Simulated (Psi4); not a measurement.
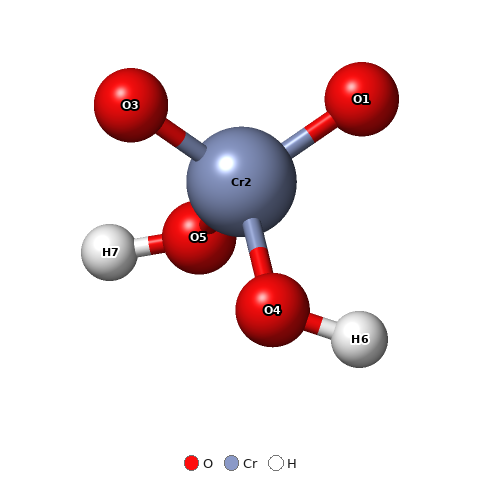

Geometry used (CrH₂O₄, SMILES [O]=[Cr](=[O])([OH])[OH], singlet).

Unscaled harmonic wavenumbers and double-harmonic intensities, PBE0/def2-TZVP (dispersion D4), Psi4 1.11, at a geometry relaxed at this level, isolated molecule. Modes within 2 cm⁻¹ of each other count as one line, with their intensities summed.

Which lines are the most intense, and is the structure a minimum?

Answer. The most intense lines lie at 764.1 cm⁻¹ (394.7 km/mol), 3841.8 cm⁻¹ (284.9 km/mol) and 1145.2 cm⁻¹ (234.0 km/mol). It has no imaginary mode, so it is a minimum.

| cm⁻¹ | km/mol |
| --- | --- |
| 218.1 | 40.7 |
| 266.8 | 2.7 |
| 291.9 | 14.2 |
| 318.1 | 0.8 |
| 355.2 | 64.0 |
| 372.3 | 103.1 |
| 413.4 | 22.6 |
| 764.1 (×2) | 394.7 |
| 790.2 | 58.5 |
| 807.6 | 23.5 |
| 1125.2 | 107.9 |
| 1145.2 | 234.0 |
| 3841.8 | 284.9 |
| 3846.9 | 80.3 |

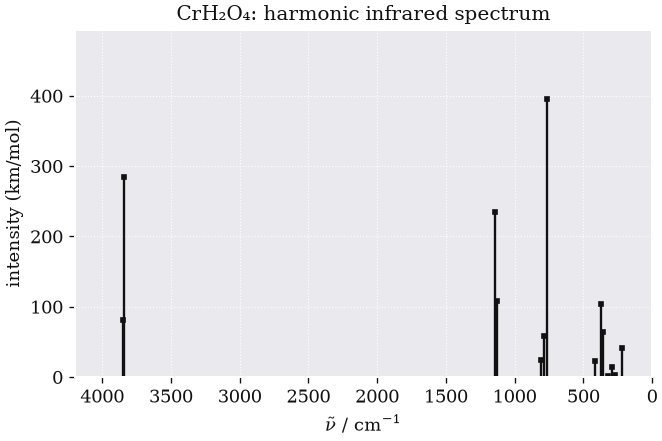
